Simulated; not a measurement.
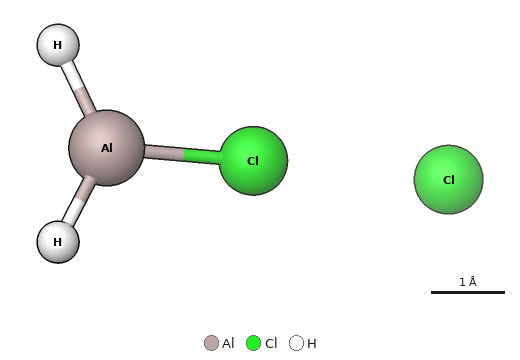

Figure 1. The input geometry (ball-and-stick view, seen at a tilt). Sticks mark near contacts. Bond lengths as drawn: Al–Cl 2.14 Å and Al–H 1.58 Å.

**Molecular dynamics of AlH2Cl2 (part 1 of 4)**

- system: AlH2Cl2, multiplicity 2
- method: UKS BLYP-D4/def2-SVP

It belongs to a series of runs on one base structure; here: dynamics from the highest image of the converged band.

**The input**
```yaml
crystal:
  periodic: [false, false, false]
  atoms:
    - { symbol: Al, position_ang: [0.0, -0.027052, 0.000275] }
    - { symbol: Cl, position_ang: [0.0, 0.052936, 2.139282] }
    - { symbol: H, position_ang: [1.413411, -0.048837, -0.710968] }
    - { symbol: H, position_ang: [-1.413412, -0.048835, -0.710968] }
    - { symbol: Cl, position_ang: [1.0e-06, 0.07179, 5.022376] }
magnetization:
  spin_polarized: true
  initial_magnetization: 1
basis:
  gaussian: { orbitals: def2-SVP }
hamiltonian:
  xc: blyp
  dispersion: d4
md:
  timestep: 0.5
  n_steps: 200
  ensemble: nve
  temperature: 100.0
  initial_velocities: maxwell_boltzmann
  seed: 4151
```

Launched with:
```bash
dft run input.yaml --threads 1 --pin off --max-ram 2048MiB --backend cpu --events-out ev --progress --plain --runs-dir out
```

**Log**
```
Engine: dft, aarch64-unknown-linux-gnu
Functional definition: BLYP
  parameter beta = 0.0042
  parameter a = 0.04918
  parameter b = 0.132
  parameter c = 0.2533
  parameter d = 0.349
  exchange = b88_x(beta = beta)
  correlation = lyp_c(a = a, b = b, c = c, d = d)
699 factors; their error is unknown
mean field evaluation 1: about -31663.0508 eV, gradient 1.3e1 eV
mean field evaluation 2: about -31663.5421 eV, gradient 1.0e1 eV
mean field evaluation 4: about -31664.2077 eV, gradient 5.1e-1 eV
mean field evaluation 8: about -31664.1693 eV, gradient 5.8e-2 eV
mean field evaluation 16: about -31664.1693 eV, gradient 5.0e-5 eV
mean field evaluation 32: about -31663.8610 eV, gradient 2.3e-1 eV
mean field evaluation 64: about -31663.9239 eV, gradient 4.0e-1 eV
mean field evaluation 96: about -31664.1693 eV, gradient 5.5e-6 eV
mean field -31664.16931349 eV, -1163.6367595260 hartree, gradient 5.5e-6 eV, S^2 0.751187; 9 other end points of the search recorded, 0 dependent functions left out
the calculation of the forces begins
reference -31664.16966561 eV, -1163.6367724661 hartree; 25, 24 occupied and 39, 40 virtual orbitals, 699 factors
md step     0: t =     0.00 fs  T =   100.0 K  F+E_penalty+E_count = -31664.34971356 eV  E_kin = 0.038778 eV  conserved = -31664.31093556 eV  (313 SCF iters)
these checks for a lower state are left out or cut short: starts, cluster_reference, orbital_swaps, neighbouring_geometries, increment
699 factors; their error is unknown
mean field -31664.16895542 eV, -1163.6367463672 hartree, gradient 1.0e-5 eV, S^2 0.751186; 0 other end points of the search recorded, 0 dependent functions left out
the calculation of the forces begins
reference -31664.16930748 eV, -1163.6367593052 hartree; 25, 24 occupied and 39, 40 virtual orbitals, 699 factors
md step     1: t =     0.50 fs  T =    99.4 K  F+E_penalty+E_count = -31664.34947401 eV  E_kin = 0.038541 eV  conserved = -31664.31093349 eV  (33 SCF iters)
[... from here on the SCF iterations and repeated set-up lines of each step are left out, up to the last step ...]
md step     2: t =     1.00 fs  T =    97.2 K  F+E_penalty+E_count = -31664.34862957 eV  E_kin = 0.037702 eV  conserved = -31664.31092766 eV  (33 SCF iters)
md step     3: t =     1.50 fs  T =    93.8 K  F+E_penalty+E_count = -31664.34727658 eV  E_kin = 0.036358 eV  conserved = -31664.31091828 eV  (33 SCF iters)
md step     4: t =     2.00 fs  T =    89.4 K  F+E_penalty+E_count = -31664.34556420 eV  E_kin = 0.034658 eV  conserved = -31664.31090657 eV  (33 SCF iters)
md step     5: t =     2.50 fs  T =    84.5 K  F+E_penalty+E_count = -31664.34367548 eV  E_kin = 0.032781 eV  conserved = -31664.31089443 eV  (33 SCF iters)
md step     6: t =     3.00 fs  T =    79.7 K  F+E_penalty+E_count = -31664.34180203 eV  E_kin = 0.030919 eV  conserved = -31664.31088338 eV  (33 SCF iters)
md step     7: t =     3.50 fs  T =    75.4 K  F+E_penalty+E_count = -31664.34011810 eV  E_kin = 0.029243 eV  conserved = -31664.31087501 eV  (34 SCF iters)
md step     8: t =     4.00 fs  T =    71.9 K  F+E_penalty+E_count = -31664.33875598 eV  E_kin = 0.027885 eV  conserved = -31664.31087069 eV  (34 SCF iters)
md step     9: t =     4.50 fs  T =    69.4 K  F+E_penalty+E_count = -31664.33778650 eV  E_kin = 0.026916 eV  conserved = -31664.31087036 eV  (33 SCF iters)
md step    10: t =     5.00 fs  T =    67.9 K  F+E_penalty+E_count = -31664.33721238 eV  E_kin = 0.026338 eV  conserved = -31664.31087452 eV  (33 SCF iters)
md step    11: t =     5.50 fs  T =    67.3 K  F+E_penalty+E_count = -31664.33696805 eV  E_kin = 0.026086 eV  conserved = -31664.31088214 eV  (33 SCF iters)
md step    12: t =     6.00 fs  T =    67.2 K  F+E_penalty+E_count = -31664.33693344 eV  E_kin = 0.026042 eV  conserved = -31664.31089186 eV  (33 SCF iters)
md step    13: t =     6.50 fs  T =    67.2 K  F+E_penalty+E_count = -31664.33695469 eV  E_kin = 0.026053 eV  conserved = -31664.31090212 eV  (33 SCF iters)
md step    14: t =     7.00 fs  T =    66.9 K  F+E_penalty+E_count = -31664.33686944 eV  E_kin = 0.025958 eV  conserved = -31664.31091142 eV  (33 SCF iters)
md step    15: t =     7.50 fs  T =    66.1 K  F+E_penalty+E_count = -31664.33653184 eV  E_kin = 0.025614 eV  conserved = -31664.31091809 eV  (32 SCF iters)
md step    16: t =     8.00 fs  T =    64.2 K  F+E_penalty+E_count = -31664.33583512 eV  E_kin = 0.024914 eV  conserved = -31664.31092134 eV  (33 SCF iters)
md step    17: t =     8.50 fs  T =    61.4 K  F+E_penalty+E_count = -31664.33472596 eV  E_kin = 0.023805 eV  conserved = -31664.31092077 eV  (33 SCF iters)
md step    18: t =     9.00 fs  T =    57.5 K  F+E_penalty+E_count = -31664.33321130 eV  E_kin = 0.022295 eV  conserved = -31664.31091652 eV  (33 SCF iters)
md step    19: t =     9.50 fs  T =    52.7 K  F+E_penalty+E_count = -31664.33135655 eV  E_kin = 0.020447 eV  conserved = -31664.31090917 eV  (33 SCF iters)
md step    20: t =    10.00 fs  T =    47.4 K  F+E_penalty+E_count = -31664.32927645 eV  E_kin = 0.018377 eV  conserved = -31664.31089967 eV  (33 SCF iters)
md step    21: t =    10.50 fs  T =    41.9 K  F+E_penalty+E_count = -31664.32712032 eV  E_kin = 0.016231 eV  conserved = -31664.31088916 eV  (35 SCF iters)
md step    22: t =    11.00 fs  T =    36.6 K  F+E_penalty+E_count = -31664.32505418 eV  E_kin = 0.014175 eV  conserved = -31664.31087882 eV  (35 SCF iters)
md step    23: t =    11.50 fs  T =    31.9 K  F+E_penalty+E_count = -31664.32324172 eV  E_kin = 0.012372 eV  conserved = -31664.31086977 eV  (33 SCF iters)
md step    24: t =    12.00 fs  T =    28.3 K  F+E_penalty+E_count = -31664.32182660 eV  E_kin = 0.010964 eV  conserved = -31664.31086294 eV  (33 SCF iters)
md step    25: t =    12.50 fs  T =    25.9 K  F+E_penalty+E_count = -31664.32091729 eV  E_kin = 0.010058 eV  conserved = -31664.31085902 eV  (34 SCF iters)
md step    26: t =    13.00 fs  T =    25.1 K  F+E_penalty+E_count = -31664.32057611 eV  E_kin = 0.009718 eV  conserved = -31664.31085840 eV  (32 SCF iters)
md step    27: t =    13.50 fs  T =    25.7 K  F+E_penalty+E_count = -31664.32081304 eV  E_kin = 0.009952 eV  conserved = -31664.31086111 eV  (32 SCF iters)
md step    28: t =    14.00 fs  T =    27.6 K  F+E_penalty+E_count = -31664.32158483 eV  E_kin = 0.010718 eV  conserved = -31664.31086690 eV  (33 SCF iters)
md step    29: t =    14.50 fs  T =    30.8 K  F+E_penalty+E_count = -31664.32279946 eV  E_kin = 0.011924 eV  conserved = -31664.31087518 eV  (34 SCF iters)
md step    30: t =    15.00 fs  T =    34.7 K  F+E_penalty+E_count = -31664.32432566 eV  E_kin = 0.013441 eV  conserved = -31664.31088507 eV  (34 SCF iters)
md step    31: t =    15.50 fs  T =    39.0 K  F+E_penalty+E_count = -31664.32600675 eV  E_kin = 0.015111 eV  conserved = -31664.31089552 eV  (32 SCF iters)
md step    32: t =    16.00 fs  T =    43.3 K  F+E_penalty+E_count = -31664.32767779 eV  E_kin = 0.016772 eV  conserved = -31664.31090533 eV  (32 SCF iters)
md step    33: t =    16.50 fs  T =    47.1 K  F+E_penalty+E_count = -31664.32918439 eV  E_kin = 0.018271 eV  conserved = -31664.31091335 eV  (32 SCF iters)
md step    34: t =    17.00 fs  T =    50.2 K  F+E_penalty+E_count = -31664.33040134 eV  E_kin = 0.019483 eV  conserved = -31664.31091854 eV  (32 SCF iters)
md step    35: t =    17.50 fs  T =    52.4 K  F+E_penalty+E_count = -31664.33124871 eV  E_kin = 0.020329 eV  conserved = -31664.31092016 eV  (33 SCF iters)
md step    36: t =    18.00 fs  T =    53.6 K  F+E_penalty+E_count = -31664.33170320 eV  E_kin = 0.020785 eV  conserved = -31664.31091793 eV  (33 SCF iters)
md step    37: t =    18.50 fs  T =    53.9 K  F+E_penalty+E_count = -31664.33180253 eV  E_kin = 0.020890 eV  conserved = -31664.31091206 eV  (33 SCF iters)
md step    38: t =    19.00 fs  T =    53.5 K  F+E_penalty+E_count = -31664.33164162 eV  E_kin = 0.020738 eV  conserved = -31664.31090324 eV  (32 SCF iters)
md step    39: t =    19.50 fs  T =    52.8 K  F+E_penalty+E_count = -31664.33136043 eV  E_kin = 0.020468 eV  conserved = -31664.31089279 eV  (34 SCF iters)
md step    40: t =    20.00 fs  T =    52.2 K  F+E_penalty+E_count = -31664.33112400 eV  E_kin = 0.020242 eV  conserved = -31664.31088236 eV  (33 SCF iters)
md step    41: t =    20.50 fs  T =    52.2 K  F+E_penalty+E_count = -31664.33109751 eV  E_kin = 0.020224 eV  conserved = -31664.31087353 eV  (34 SCF iters)
md step    42: t =    21.00 fs  T =    53.0 K  F+E_penalty+E_count = -31664.33142075 eV  E_kin = 0.020553 eV  conserved = -31664.31086798 eV  (34 SCF iters)
md step    43: t =    21.50 fs  T =    55.0 K  F+E_penalty+E_count = -31664.33218409 eV  E_kin = 0.021318 eV  conserved = -31664.31086632 eV  (35 SCF iters)
md step    44: t =    22.00 fs  T =    58.1 K  F+E_penalty+E_count = -31664.33341370 eV  E_kin = 0.022545 eV  conserved = -31664.31086891 eV  (35 SCF iters)
md step    45: t =    22.50 fs  T =    62.4 K  F+E_penalty+E_count = -31664.33506551 eV  E_kin = 0.024190 eV  conserved = -31664.31087588 eV  (34 SCF iters)
md step    46: t =    23.00 fs  T =    67.4 K  F+E_penalty+E_count = -31664.33702931 eV  E_kin = 0.026143 eV  conserved = -31664.31088601 eV  (33 SCF iters)
md step    47: t =    23.50 fs  T =    72.8 K  F+E_penalty+E_count = -31664.33914493 eV  E_kin = 0.028247 eV  conserved = -31664.31089786 eV  (33 SCF iters)
md step    48: t =    24.00 fs  T =    78.2 K  F+E_penalty+E_count = -31664.34122497 eV  E_kin = 0.030315 eV  conserved = -31664.31090982 eV  (33 SCF iters)
md step    49: t =    24.50 fs  T =    82.9 K  F+E_penalty+E_count = -31664.34308094 eV  E_kin = 0.032161 eV  conserved = -31664.31092018 eV  (33 SCF iters)
md step    50: t =    25.00 fs  T =    86.7 K  F+E_penalty+E_count = -31664.34454889 eV  E_kin = 0.033621 eV  conserved = -31664.31092744 eV  (33 SCF iters)
md step    51: t =    25.50 fs  T =    89.2 K  F+E_penalty+E_count = -31664.34551105 eV  E_kin = 0.034580 eV  conserved = -31664.31093105 eV  (33 SCF iters)
md step    52: t =    26.00 fs  T =    90.2 K  F+E_penalty+E_count = -31664.34590845 eV  E_kin = 0.034978 eV  conserved = -31664.31093061 eV  (33 SCF iters)
md step    53: t =    26.50 fs  T =    89.8 K  F+E_penalty+E_count = -31664.34574647 eV  E_kin = 0.034820 eV  conserved = -31664.31092622 eV  (33 SCF iters)
md step    54: t =    27.00 fs  T =    88.1 K  F+E_penalty+E_count = -31664.34509168 eV  E_kin = 0.034173 eV  conserved = -31664.31091881 eV  (33 SCF iters)
md step    55: t =    27.50 fs  T =    85.5 K  F+E_penalty+E_count = -31664.34406046 eV  E_kin = 0.033151 eV  conserved = -31664.31090927 eV  (33 SCF iters)
md step    56: t =    28.00 fs  T =    82.3 K  F+E_penalty+E_count = -31664.34280357 eV  E_kin = 0.031905 eV  conserved = -31664.31089879 eV  (33 SCF iters)
md step    57: t =    28.50 fs  T =    78.9 K  F+E_penalty+E_count = -31664.34148735 eV  E_kin = 0.030599 eV  conserved = -31664.31088856 eV  (33 SCF iters)
md step    58: t =    29.00 fs  T =    75.8 K  F+E_penalty+E_count = -31664.34027432 eV  E_kin = 0.029395 eV  conserved = -31664.31087972 eV  (33 SCF iters)
md step    59: t =    29.50 fs  T =    73.3 K  F+E_penalty+E_count = -31664.33930537 eV  E_kin = 0.028432 eV  conserved = -31664.31087319 eV  (33 SCF iters)
md step    60: t =    30.00 fs  T =    71.7 K  F+E_penalty+E_count = -31664.33868497 eV  E_kin = 0.027815 eV  conserved = -31664.31086958 eV  (34 SCF iters)
md step    61: t =    30.50 fs  T =    71.2 K  F+E_penalty+E_count = -31664.33847075 eV  E_kin = 0.027602 eV  conserved = -31664.31086925 eV  (34 SCF iters)
md step    62: t =    31.00 fs  T =    71.7 K  F+E_penalty+E_count = -31664.33866797 eV  E_kin = 0.027796 eV  conserved = -31664.31087220 eV  (34 SCF iters)
md step    63: t =    31.50 fs  T =    73.1 K  F+E_penalty+E_count = -31664.33922951 eV  E_kin = 0.028351 eV  conserved = -31664.31087810 eV  (35 SCF iters)
md step    64: t =    32.00 fs  T =    75.2 K  F+E_penalty+E_count = -31664.34006123 eV  E_kin = 0.029175 eV  conserved = -31664.31088633 eV  (34 SCF iters)
md step    65: t =    32.50 fs  T =    77.7 K  F+E_penalty+E_count = -31664.34103224 eV  E_kin = 0.030136 eV  conserved = -31664.31089595 eV  (34 SCF iters)
md step    66: t =    33.00 fs  T =    80.2 K  F+E_penalty+E_count = -31664.34198967 eV  E_kin = 0.031084 eV  conserved = -31664.31090588 eV  (34 SCF iters)
md step    67: t =    33.50 fs  T =    82.2 K  F+E_penalty+E_count = -31664.34277628 eV  E_kin = 0.031861 eV  conserved = -31664.31091491 eV  (34 SCF iters)
md step    68: t =    34.00 fs  T =    83.4 K  F+E_penalty+E_count = -31664.34324975 eV  E_kin = 0.032328 eV  conserved = -31664.31092187 eV  (34 SCF iters)
md step    69: t =    34.50 fs  T =    83.5 K  F+E_penalty+E_count = -31664.34330124 eV  E_kin = 0.032375 eV  conserved = -31664.31092574 eV  (33 SCF iters)
md step    70: t =    35.00 fs  T =    82.4 K  F+E_penalty+E_count = -31664.34287118 eV  E_kin = 0.031945 eV  conserved = -31664.31092587 eV  (33 SCF iters)
md step    71: t =    35.50 fs  T =    80.0 K  F+E_penalty+E_count = -31664.34195984 eV  E_kin = 0.031038 eV  conserved = -31664.31092200 eV  (33 SCF iters)
md step    72: t =    36.00 fs  T =    76.6 K  F+E_penalty+E_count = -31664.34063059 eV  E_kin = 0.029716 eV  conserved = -31664.31091446 eV  (34 SCF iters)
md step    73: t =    36.50 fs  T =    72.5 K  F+E_penalty+E_count = -31664.33900465 eV  E_kin = 0.028101 eV  conserved = -31664.31090403 eV  (34 SCF iters)
md step    74: t =    37.00 fs  T =    68.0 K  F+E_penalty+E_count = -31664.33724742 eV  E_kin = 0.026355 eV  conserved = -31664.31089212 eV  (34 SCF iters)
md step    75: t =    37.50 fs  T =    63.6 K  F+E_penalty+E_count = -31664.33554710 eV  E_kin = 0.024667 eV  conserved = -31664.31088046 eV  (35 SCF iters)
md step    76: t =    38.00 fs  T =    59.9 K  F+E_penalty+E_count = -31664.33408861 eV  E_kin = 0.023218 eV  conserved = -31664.31087065 eV  (34 SCF iters)
md step    77: t =    38.50 fs  T =    57.2 K  F+E_penalty+E_count = -31664.33302713 eV  E_kin = 0.022163 eV  conserved = -31664.31086418 eV  (33 SCF iters)
md step    78: t =    39.00 fs  T =    55.7 K  F+E_penalty+E_count = -31664.33246496 eV  E_kin = 0.021603 eV  conserved = -31664.31086203 eV  (33 SCF iters)
md step    79: t =    39.50 fs  T =    55.6 K  F+E_penalty+E_count = -31664.33243600 eV  E_kin = 0.021571 eV  conserved = -31664.31086453 eV  (33 SCF iters)
md step    80: t =    40.00 fs  T =    56.8 K  F+E_penalty+E_count = -31664.33290069 eV  E_kin = 0.022029 eV  conserved = -31664.31087128 eV  (33 SCF iters)
md step    81: t =    40.50 fs  T =    59.0 K  F+E_penalty+E_count = -31664.33375230 eV  E_kin = 0.022871 eV  conserved = -31664.31088135 eV  (33 SCF iters)
md step    82: t =    41.00 fs  T =    61.7 K  F+E_penalty+E_count = -31664.33483299 eV  E_kin = 0.023940 eV  conserved = -31664.31089298 eV  (32 SCF iters)
md step    83: t =    41.50 fs  T =    64.6 K  F+E_penalty+E_count = -31664.33595822 eV  E_kin = 0.025054 eV  conserved = -31664.31090468 eV  (34 SCF iters)
md step    84: t =    42.00 fs  T =    67.1 K  F+E_penalty+E_count = -31664.33694297 eV  E_kin = 0.026028 eV  conserved = -31664.31091471 eV  (34 SCF iters)
md step    85: t =    42.50 fs  T =    68.9 K  F+E_penalty+E_count = -31664.33762775 eV  E_kin = 0.026706 eV  conserved = -31664.31092172 eV  (32 SCF iters)
md step    86: t =    43.00 fs  T =    69.6 K  F+E_penalty+E_count = -31664.33789947 eV  E_kin = 0.026975 eV  conserved = -31664.31092496 eV  (31 SCF iters)
md step    87: t =    43.50 fs  T =    69.1 K  F+E_penalty+E_count = -31664.33770436 eV  E_kin = 0.026780 eV  conserved = -31664.31092417 eV  (32 SCF iters)
md step    88: t =    44.00 fs  T =    67.4 K  F+E_penalty+E_count = -31664.33705257 eV  E_kin = 0.026133 eV  conserved = -31664.31091962 eV  (31 SCF iters)
md step    89: t =    44.50 fs  T =    64.7 K  F+E_penalty+E_count = -31664.33601404 eV  E_kin = 0.025102 eV  conserved = -31664.31091201 eV  (34 SCF iters)
md step    90: t =    45.00 fs  T =    61.4 K  F+E_penalty+E_count = -31664.33470750 eV  E_kin = 0.023805 eV  conserved = -31664.31090240 eV  (34 SCF iters)
md step    91: t =    45.50 fs  T =    57.7 K  F+E_penalty+E_count = -31664.33328419 eV  E_kin = 0.022392 eV  conserved = -31664.31089197 eV  (34 SCF iters)
md step    92: t =    46.00 fs  T =    54.2 K  F+E_penalty+E_count = -31664.33190907 eV  E_kin = 0.021027 eV  conserved = -31664.31088192 eV  (34 SCF iters)
md step    93: t =    46.50 fs  T =    51.2 K  F+E_penalty+E_count = -31664.33074156 eV  E_kin = 0.019868 eV  conserved = -31664.31087335 eV  (33 SCF iters)
md step    94: t =    47.00 fs  T =    49.1 K  F+E_penalty+E_count = -31664.32991791 eV  E_kin = 0.019051 eV  conserved = -31664.31086715 eV  (33 SCF iters)
md step    95: t =    47.50 fs  T =    48.2 K  F+E_penalty+E_count = -31664.32953678 eV  E_kin = 0.018673 eV  conserved = -31664.31086395 eV  (33 SCF iters)
md step    96: t =    48.00 fs  T =    48.4 K  F+E_penalty+E_count = -31664.32964909 eV  E_kin = 0.018785 eV  conserved = -31664.31086406 eV  (33 SCF iters)
md step    97: t =    48.50 fs  T =    50.0 K  F+E_penalty+E_count = -31664.33025303 eV  E_kin = 0.019386 eV  conserved = -31664.31086746 eV  (34 SCF iters)
md step    98: t =    49.00 fs  T =    52.7 K  F+E_penalty+E_count = -31664.33129442 eV  E_kin = 0.020421 eV  conserved = -31664.31087379 eV  (34 SCF iters)
md step    99: t =    49.50 fs  T =    56.2 K  F+E_penalty+E_count = -31664.33267245 eV  E_kin = 0.021790 eV  conserved = -31664.31088238 eV  (34 SCF iters)
md step   100: t =    50.00 fs  T =    60.2 K  F+E_penalty+E_count = -31664.33425042 eV  E_kin = 0.023358 eV  conserved = -31664.31089231 eV  (34 SCF iters)
md step   101: t =    50.50 fs  T =    64.4 K  F+E_penalty+E_count = -31664.33587066 eV  E_kin = 0.024968 eV  conserved = -31664.31090246 eV  (33 SCF iters)
md step   102: t =    51.00 fs  T =    68.2 K  F+E_penalty+E_count = -31664.33737243 eV  E_kin = 0.026461 eV  conserved = -31664.31091163 eV  (34 SCF iters)
md step   103: t =    51.50 fs  T =    71.4 K  F+E_penalty+E_count = -31664.33861112 eV  E_kin = 0.027692 eV  conserved = -31664.31091864 eV  (33 SCF iters)
md step   104: t =    52.00 fs  T =    73.6 K  F+E_penalty+E_count = -31664.33947668 eV  E_kin = 0.028554 eV  conserved = -31664.31092254 eV  (33 SCF iters)
md step   105: t =    52.50 fs  T =    74.7 K  F+E_penalty+E_count = -31664.33990912 eV  E_kin = 0.028986 eV  conserved = -31664.31092278 eV  (33 SCF iters)
md step   106: t =    53.00 fs  T =    74.8 K  F+E_penalty+E_count = -31664.33990790 eV  E_kin = 0.028989 eV  conserved = -31664.31091895 eV  (32 SCF iters)
md step   107: t =    53.50 fs  T =    73.8 K  F+E_penalty+E_count = -31664.33953522 eV  E_kin = 0.028624 eV  conserved = -31664.31091155 eV  (34 SCF iters)
md step   108: t =    54.00 fs  T =    72.2 K  F+E_penalty+E_count = -31664.33890940 eV  E_kin = 0.028008 eV  conserved = -31664.31090141 eV  (33 SCF iters)
md step   109: t =    54.50 fs  T =    70.4 K  F+E_penalty+E_count = -31664.33819055 eV  E_kin = 0.027301 eV  conserved = -31664.31088997 eV  (33 SCF iters)
```

The BLYP-D4/def2-SVP dynamics run behind this (5 atoms in its input) took 7 min of wall time on one thread of Arm Neoverse V2, with a peak memory of 0.14 GiB. The host was shared with other jobs. The program was a development build.
